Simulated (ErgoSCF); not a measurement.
**HF/6-311+G(d,p) run of BH3 (SMILES [H]B([H])[H])**

What is the vertical singlet–triplet gap of BH3 at HF/6-311+G**? 

Program for the calculation: ErgoSCF 3.8.

9 further runs of the same task are left out: 3 that didn't finish, 6 set aside as unsound or not needed.

## Step 1: The structure to begin with

The species is BH3 (4 atoms), meant as a singlet with charge 0. SMILES: `[H]B([H])[H]`. The coordinates come from a GFN2-xTB relaxation.

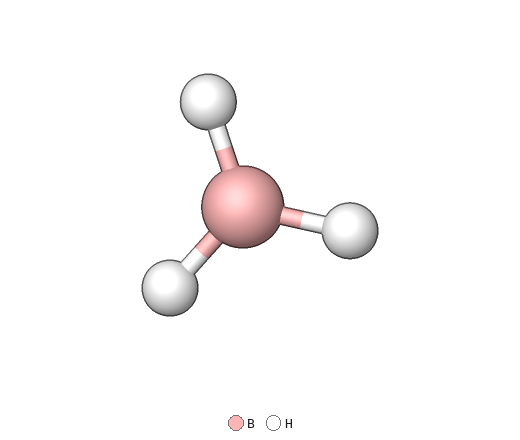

Viewed from a chosen angle; boron pink, hydrogen white.

## Step 2: A single-point energy at HF/6-311+G(d,p)

input.ego reads:

```
set_nthreads(1)
tmpdir = "."
scf.output_mulliken_pop = 1
scf.max_number_of_iterations = 80
basis = "6-311+G**"
molecule_inline
B      0.00011338     0.00005669    -0.00264562
H      2.19939554    -0.05729650     0.02887502
H     -1.04944051     1.93396461    -0.03524339
H     -1.15008732    -1.87672481     0.00901399
EOF
run "HF"
```

The basis set 6-311+G** is read from a file made from the Basis Set Exchange's data (not shown).

Started as:

```console
ergo < input.ego
```

Output:

```text
INMA ERGO version 3.8
INMA  output_mulliken_pop := 1
INMA  max_number_of_iterations := 80
INMA  basis := 6-311+G**
INMA Basis really set to 6-311+G**
INMA B (charge=5.0) 0.000113 0.000057 -0.002646
INMA H (charge=1.0) 2.199396 -0.057297 0.028875
INMA H (charge=1.0) -1.049441 1.933965 -0.035243
INMA H (charge=1.0) -1.150087 -1.876725 0.009014
INMA running HF
INMA Running HF
INSC SCF_general constructor, number of basis functions: 40
INSC Min internuclear distance:      2.20026 a.u.  =      1.16433 Angstrom
INSC Max internuclear distance:      3.81228 a.u.  =      2.01737 Angstrom
INSC Euclidean norm of overlap matrix =          5.54492401843  (acc 1.49e-08)
INSC Euclidean norm of invCholFactor after truncation =          9.23359923931
INSC Beginning of SCF cycle 1
INSC nuclearEnergy, energy_2el, energy = 7.603082, 11.255601, -6.377138
INSC Energy   1 =         -6.37713802573
INSC maxabs FDS-SDF is     1.58
INDE PURIFICATION CONVERGED after 36 iterations
INDE E(LUMO) - E(HOMO) >=          0.14655760803 =          3.98803569833 eV
INDE E(LUMO) - E(HOMO) <=          0.16617206897 =          4.52177237377 eV
INSC Beginning of SCF cycle 2
INSC nuclearEnergy, energy_2el, energy = 7.603082, 21.463389, -24.315246
INSC Energy   2 =        -24.31524560593
INSC maxabs FDS-SDF is     1.33
INSC using DIIS to get combined Fock matrix, number of iters used for DIIS:  2
INDE PURIFICATION CONVERGED after 31 iterations
INDE E(LUMO) - E(HOMO) >=          0.38605808217 =         10.50517563753 eV
INDE E(LUMO) - E(HOMO) <=          0.45011291800 =         12.24819652454 eV
INSC Beginning of SCF cycle 3
INSC nuclearEnergy, energy_2el, energy = 7.603082, 16.283118, -26.316591
INSC Energy   3 =        -26.31659129360  ( diff     -2.001345687670437 )
INSC maxabs FDS-SDF is    0.236
INSC using DIIS to get combined Fock matrix, number of iters used for DIIS:  3
INDE PURIFICATION CONVERGED after 29 iterations
INDE E(LUMO) - E(HOMO) >=          0.55915711155 =         15.21544020742 eV
INDE E(LUMO) - E(HOMO) <=          0.61592680584 =         16.76022229314 eV
INSC Beginning of SCF cycle 4
INSC nuclearEnergy, energy_2el, energy = 7.603082, 15.517051, -26.393637
INSC Energy   4 =        -26.39363698625  ( diff     -0.077045692641306 )
INSC maxabs FDS-SDF is   0.0324
INSC using DIIS to get combined Fock matrix, number of iters used for DIIS:  4
INDE PURIFICATION CONVERGED after 27 iterations
INDE E(LUMO) - E(HOMO) >=          0.52747747162 =         14.35339328483 eV
INDE E(LUMO) - E(HOMO) <=          0.57579764925 =         15.66825230820 eV
INSC Beginning of SCF cycle 5
INSC nuclearEnergy, energy_2el, energy = 7.603082, 15.348951, -26.396140
INSC Energy   5 =        -26.39613967514  ( diff     -0.002502688894467 )
INSC maxabs FDS-SDF is  0.00422
INSC using DIIS to get combined Fock matrix, number of iters used for DIIS:  5
INDE PURIFICATION CONVERGED after 27 iterations
INDE E(LUMO) - E(HOMO) >=          0.53373842996 =         14.52376264128 eV
INDE E(LUMO) - E(HOMO) <=          0.61133620889 =         16.63530578584 eV
INSC Beginning of SCF cycle 6
INSC nuclearEnergy, energy_2el, energy = 7.603082, 15.357136, -26.396173
INSC Energy   6 =        -26.39617328916  ( diff     -0.000033614019785 )
INSC maxabs FDS-SDF is 0.000869
INSC using DIIS to get combined Fock matrix, number of iters used for DIIS:  6
INDE PURIFICATION CONVERGED after 27 iterations
INDE E(LUMO) - E(HOMO) >=          0.53700199890 =         14.61256887685 eV
INDE E(LUMO) - E(HOMO) <=          0.60996711214 =         16.59805076516 eV
INSC Beginning of SCF cycle 7
INSC nuclearEnergy, energy_2el, energy = 7.603082, 15.360660, -26.396175
INSC Energy   7 =        -26.39617527986  ( diff     -0.000001990704504 )
INSC maxabs FDS-SDF is 5.77e-05
INSC using DIIS to get combined Fock matrix, number of iters used for DIIS:  7
INDE PURIFICATION CONVERGED after 27 iterations
INDE E(LUMO) - E(HOMO) >=          0.53566311640 =         14.57613602787 eV
INDE E(LUMO) - E(HOMO) <=          0.60998483125 =         16.59853292668 eV
INSC Beginning of SCF cycle 8
INSC nuclearEnergy, energy_2el, energy = 7.603082, 15.360546, -26.396175
INSC Energy   8 =        -26.39617528496  ( diff     -0.000000005093334 )
INSC maxabs FDS-SDF is 4.85e-06
INSC using DIIS to get combined Fock matrix, number of iters used for DIIS:  8
INDE PURIFICATION CONVERGED after 27 iterations
INDE E(LUMO) - E(HOMO) >=          0.53565208764 =         14.57583591987 eV
INDE E(LUMO) - E(HOMO) <=          0.60999195798 =         16.59872685484 eV
INSC Beginning of SCF cycle 9
INSC nuclearEnergy, energy_2el, energy = 7.603082, 15.360540, -26.396175
INSC Energy   9 =        -26.39617528505  ( diff     -0.000000000092491 )
INSC maxabs FDS-SDF is 2.28e-07
INSC using DIIS to get combined Fock matrix, number of iters used for DIIS:  9
INDE PURIFICATION CONVERGED after 27 iterations
INDE E(LUMO) - E(HOMO) >=          0.53565311322 =         14.57586382733 eV
INDE E(LUMO) - E(HOMO) <=          0.60999059182 =         16.59868967981 eV
INSC Beginning of SCF cycle 10
INSC nuclearEnergy, energy_2el, energy = 7.603082, 15.360541, -26.396175
INSC Energy  10 =        -26.39617528505  ( diff     -0.000000000000142 )
INSC maxabs FDS-SDF is 1.28e-08
RESC CONVERGED after  10 iterations.
RESC FINAL ENERGY:        -26.39617528505
TISC Main SCF loop took      2.23 usr cpu s       0.11 sys cpu s       2.39 wall s
INSC SCF: dipole_moment_x [atomic units] =       0.00019540
INSC SCF: dipole_moment_y [atomic units] =       0.00012126
INSC SCF: dipole_moment_z [atomic units] =      -0.00193626
INSC Sum of Mulliken charges (electrons):       8.0000000
INSC Mulliken charge of atom 0 =       0.1550319
INSC Mulliken charge of atom 1 =      -0.0516863
INSC Mulliken charge of atom 2 =      -0.0516780
INSC Mulliken charge of atom 3 =      -0.0516676
INSC Sum of Mulliken atomic charges:       0.0000000
```

Run time: 3.3 s. Hardware: 1 thread of Intel Xeon at 2.50GHz (Skylake/Cascade Lake), shared host.

## Step 3: The triplet, same level

run.inp reads:

```
# BH3
set_nthreads(1)
molecule_inline
B  0.00011338 0.00005669 -0.00264562
H  2.19939554 -0.05729650 0.02887502
H  -1.04944051 1.93396461 -0.03524339
H  -1.15008732 -1.87672481 0.00901399
EOF
scf.output_mulliken_pop = 1
tmpdir = "."
basis = "6-311+G**"
scf.max_number_of_iterations = 80
spin_polarization = 2
run "HF"
```

The basis set 6-311+G** is read from a file made from the Basis Set Exchange's data (not shown).

Started as:

```console
ergo run.inp
```

Output:

```text
[...]
INSC SCF_general constructor, number of basis functions: 40
[...]
INSC Energy   1 =         -6.43557289334
[...]
INDE PURIFICATION CONVERGED after 28 iterations
[...]
INDE PURIFICATION CONVERGED after 72 iterations
[...]
INDE PURIFICATION CONVERGED after 29 iterations
[...]
INDE E(LUMO) - E(HOMO) <=          0.42057553882 =         11.44444348727 eV
[...]
INSC Energy  19 =        -26.19598063335  ( diff     -0.000000000001890 )
[...]
RESC CONVERGED after  19 iterations.
RESC FINAL ENERGY:        -26.19598063335
RESC FINAL <S2> =          2.00905395924
[...]
INSC SCF: dipole_moment_x [atomic units] =      -0.33281666
INSC SCF: dipole_moment_y [atomic units] =      -0.54330049
INSC SCF: dipole_moment_z [atomic units] =       0.00524752
[...]
```

Wall time 8.1 s (1 thread of Intel Xeon at 2.50GHz (Skylake/Cascade Lake), shared host).

## Step 4: Outcome

Level: HF/6-311+G**.

| quantity | value |
| --- | --- |
| singlet: total energy | -26.39618 Eh |
| singlet: dipole moment | 0.00 D |
| triplet: total energy | -26.19598 Eh |
| triplet: dipole moment | 1.62 D |
| triplet: ⟨S²⟩ | 2.009 |
| vertical energy of the triplet above the singlet | 5.448 eV |

What this shows: At this shape the triplet lies 5.45 eV (126 kcal/mol) above the singlet.
